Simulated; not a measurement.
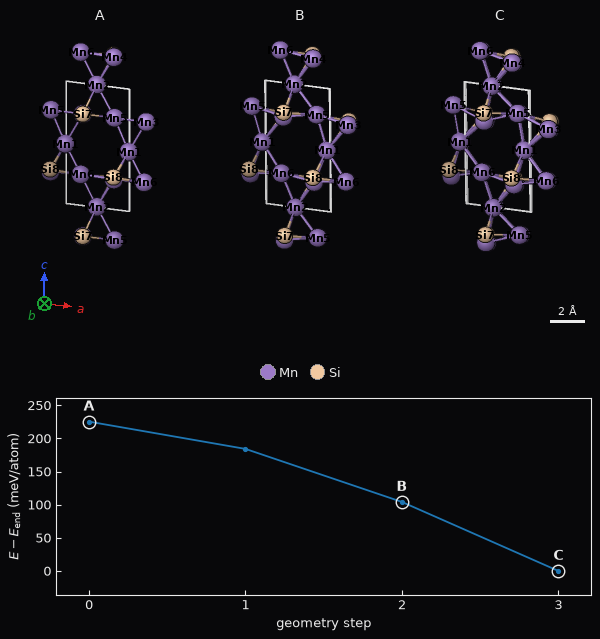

Frames of a relaxation of a crystal of Mn3Si (a generated structure, set up in P1) (coarse preliminary run), marked on the history of the run. A ball-and-stick model of the cell of the calculation, seen along the b axis.

The calculation used DFT PBE, scalar-relativistic, plane waves, PAW.

The input:
```yaml
crystal:
  lattice:
    - [4.3489326055, 0.0498014116, 0.0326745018]
    - [-2.2188650052, -1.2829546313, -4.0219906115]
    - [0.0862585753, 7.6158407555, -0.0212123712]
  atoms:
    - { symbol: Mn, position: [-0.0117390174, -0.0102464035, 0.487757555] }
    - { symbol: Mn, position: [0.4858889176, 0.0052283202, 1.0043158755] }
    - { symbol: Mn, position: [0.2648746756, 0.0166347141, 0.7490939022] }
    - { symbol: Mn, position: [0.7532436055, 0.000760206, 0.2443506975] }
    - { symbol: Mn, position: [0.7639727542, -0.0023914523, 0.7504807899] }
    - { symbol: Mn, position: [0.2312168022, -0.010340815, 0.2529909659] }
    - { symbol: Si, position: [0.2644674759, 0.4874033527, 0.7476182569] }
    - { symbol: Si, position: [0.7480747864, 0.5129520777, 0.2633919571] }
basis:
  ecutwfc: 420
kpoints:
  mp_grid: { grid: [6, 6, 4] }
hamiltonian:
  xc: pbe
scf:
  occupations: { method: gaussian, width: 0.2 }
  lower_state_search: "off"
output:
  forces: true
  stress: true
  eigenvalues: true
relax:
  adjacent_minimum: "off"
  f_tol: 0.025
  max_steps: 60
  cell: { stress_tol: 0.25 }
```

Run as
```bash
dft run input.yaml --threads 1 --pin off --max-ram 2560MiB --backend cpu --events-out ev --progress --plain --runs-dir out
```

### What happens along the run?

The run was cut off at its time limit before the relaxation converged, so the last structure is only a point on the way. The energy falls by 225 meV per atom in 3 geometry steps. Largest force component: 2.2 eV/Å at the start, 1 eV/Å at the end. Pressure: 7.06 GPa at the start and −6.89 GPa at the end. The atom that moves furthest relative to the cell is Mn3 (0.43 Å along [2 −2 −3]). By element the largest moves are Mn 0.43 Å, Si 0.19 Å. Cell: a 4.349 → 4.373 Å (+0.5 %), b 4.769 → 4.818 Å (+1.0 %), c 7.616 → 7.582 Å (−0.5 %), α 105.8° → 106.0°, β 88.7° → 90.0°, γ 118.3° → 116.2°. Volume +2.7 %. Some distances before and after: Mn1–Si8 2.213 → 2.463 Å, Mn1–Mn6 2.056 → 2.286 Å, Mn6–Si8 2.269 → 2.484 Å, Mn3–Si7 2.249 → 2.463 Å. Among the angles between lasting bonds that change: Mn2–Mn5–Mn3 122.4° → 156.9°, Mn1–Mn3–Mn5 122.0° → 155.3°, Mn1–Mn5–Mn2 173.9° → 140.7°. The space group stays P1 (No. 1). From step 0 to 2: Mn3 moves most (0.23 Å), volume +4.0 %, energy −121 meV per atom. From step 2 to 3: Mn3 moves most (0.20 Å), volume −1.2 %, energy −104 meV per atom.

```csv
step,"E − E(0), meV/atom","largest force component, eV/Å","pressure, GPa","volume, Å³/atom"
0,0.00,2.2009,7.06,16.595
1,-41.17,1.1049,2.64,17.015
2,-121.22,0.9019,-2.63,17.260
3,-225.36,1.0321,-6.89,17.049
```

Limits of the set-up: an element that often carries a moment was run without spin polarisation.

Run time: the PBE cell relaxation behind this (8 atoms in its input) was stopped at its time limit after 8.2 min of wall time on one thread of Intel Xeon at 2.5 GHz (Skylake/Cascade Lake), with a peak memory of 0.69 GiB. The host was shared with other jobs. The program was a development build.
